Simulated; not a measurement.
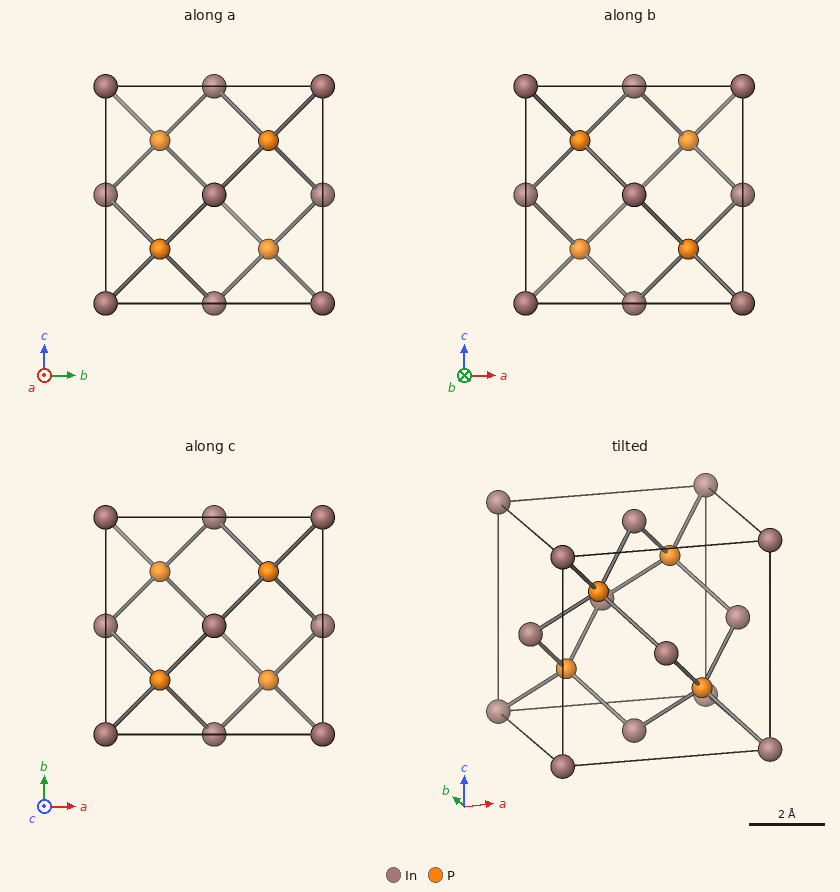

Shown here is a ball-and-stick view of the crystal, taken along the a axis, along the b axis, along the c axis and slightly off an axis. The lines enclose the conventional unit cell; boundary atoms appear with their images.

Lattice parameters: a = 5.8269 Å, b = 5.8269 Å, c = 5.8269 Å, α = 90.000°, β = 90.000°, γ = 90.000°.

### From the views, write a CIF in P1 with every atom of the cell.

```cif
data_structure
_symmetry_space_group_name_H-M 'P 1'
_symmetry_Int_Tables_number 1
_cell_length_a 5.8269
_cell_length_b 5.8269
_cell_length_c 5.8269
_cell_angle_alpha 90.000
_cell_angle_beta 90.000
_cell_angle_gamma 90.000
_cell_volume 197.84
loop_
_atom_site_label
_atom_site_type_symbol
_atom_site_fract_x
_atom_site_fract_y
_atom_site_fract_z
_atom_site_occupancy
In1 In 0.0000 0.0000 0.0000 1
P1 P 0.2500 0.2500 0.7500 1
In2 In 0.0000 0.5000 0.5000 1
P2 P 0.2500 0.7500 0.2500 1
In3 In 0.5000 0.0000 0.5000 1
P3 P 0.7500 0.2500 0.2500 1
In4 In 0.5000 0.5000 0.0000 1
P4 P 0.7500 0.7500 0.7500 1
```

It goes back to a structure type filled with these elements by a generator (whether the compound takes this form wasn't checked). The geometry is the end of a relaxation with the program, DFT, LDA, plane waves, PAW.

The LDA relaxation behind this (2 atoms in its input) took 2 s of wall time on 4 threads of Arm Neoverse V1, with a peak memory of 0.31 GiB. Command: `dft run input.yaml --threads 4 --pin off --max-ram 7372MiB --backend cpu --events-out ev --progress --plain --runs-dir out`. The host was shared, and the program was a development build.
